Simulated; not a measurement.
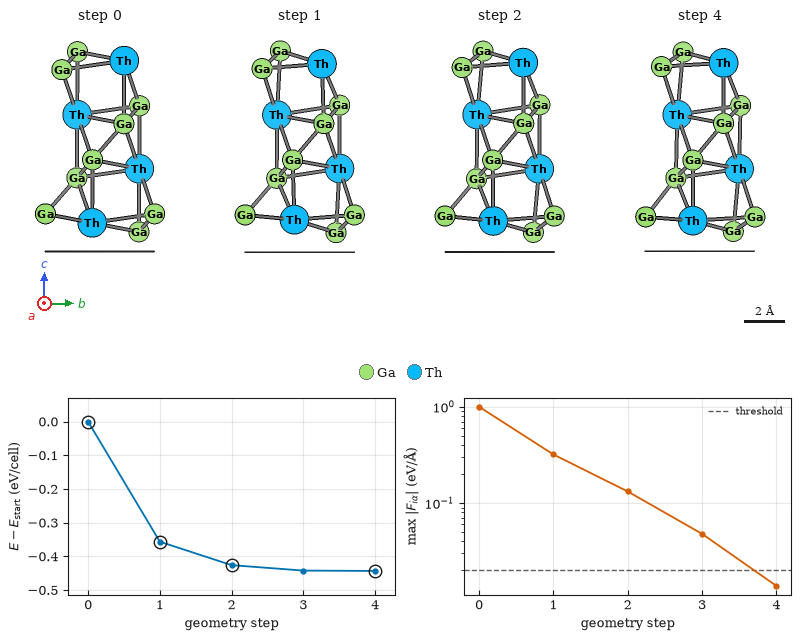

Frames of a relaxation of a slab of composition ThGa$_{2}$ (cut from the P6/mmm phase), marked on the history of the run. Style: ball-and-stick. Shown: the 2 × 1 repeat of the cell, outlined in the plane, without the vacuum, along the a axis.

The slab is the (1 0 1) face of ThGa2.

Level of theory: DFT PBEsol, scalar-relativistic, plane waves, PAW.

The input:
```yaml
crystal:
  lattice:
    - [4.2181044089, 0.0, 0.0]
    - [-2.1090522044, 5.5630458874, 0.0]
    - [0.0, 0.0, 24.183528434]
  atoms:
    - { symbol: Ga, position: [0.4296633065, 0.8593266129, 0.3101284422] }
    - { symbol: Th, position: [0.7155959677, 0.4311919355, 0.329115598] }
    - { symbol: Ga, position: [0.001528629, 0.0030572581, 0.3481027538] }
    - { symbol: Ga, position: [0.1452592742, 0.2905185484, 0.4240513769] }
    - { symbol: Th, position: [0.4311919355, 0.862383871, 0.4430385327] }
    - { symbol: Ga, position: [0.7171245968, 0.4342491935, 0.4620256884] }
    - { symbol: Ga, position: [0.8608552419, 0.7217104839, 0.5379743116] }
    - { symbol: Th, position: [0.1467879032, 0.2935758064, 0.5569614673] }
    - { symbol: Ga, position: [0.4327205645, 0.865441129, 0.5759486231] }
    - { symbol: Ga, position: [0.5764512097, 0.1529024193, 0.6518972462] }
    - { symbol: Th, position: [0.862383871, 0.7247677419, 0.670884402] }
    - { symbol: Ga, position: [0.1483165323, 0.2966330645, 0.6898715578] }
basis:
  ecutwfc: 420
kpoints:
  mp_grid: { grid: [9, 6, 1] }
hamiltonian:
  xc: pbesol
scf:
  occupations: { method: gaussian, width: 0.1 }
output:
  forces: true
  eigenvalues: true
  write_density: true
  write_potential: true
  elf: true
  volumetric_format: npy
relax:
  adjacent_minimum: "off"
  f_tol: 0.02
  max_steps: 60
efield:
  axis: 3
  dipole_correction: true
  ramp_width: 0.04
```

Run as
```bash
dft run input.yaml --threads 2 --pin off --max-ram 5632MiB --backend cpu --events-out ev --progress --plain --runs-dir out
```

**What happens along the run?**

Over 4 geometry steps the energy falls by 0.443 eV per cell of the calculation. The largest force component goes from 1 to 0.014 eV/Å. The largest moves relative to the structure's centre, 0.29 Å, are those of Ga1 and Ga12. Ga12 goes within the plane. By element the largest moves are Ga 0.29 Å, Th 0.12 Å. The lattice vectors keep their values. Near-neighbour distances that change, for instance: Ga1–Th2 3.214 → 3.543 Å, Ga1–Th2 (another image) 3.214 → 3.001 Å, Ga7–Th11 3.214 → 3.084 Å, Ga3–Th5 3.214 → 3.332 Å. Among the angles between lasting bonds that change: Th2–Ga1–Ga3 139.3° → 147.6°, Th2–Ga1–Th2 82.0° → 89.3°, Ga3–Ga1–Ga3 120.0° → 115.6°. From step 0 to 1: Th atoms move most (0.20 Å), energy −0.356 eV per cell of the calculation. From step 1 to 2: Ga atoms move most (0.14 Å), energy −69.5 meV per cell of the calculation. From step 2 to 4: Ga atoms move most (0.06 Å), energy −17.2 meV per cell of the calculation.

Timing: the PBEsol relaxation behind this (12 atoms in its input) took 11 min of wall time on 2 threads of Arm Neoverse V2, with a peak memory of 1.5 GiB. The host was shared with other jobs. The program was a development build.
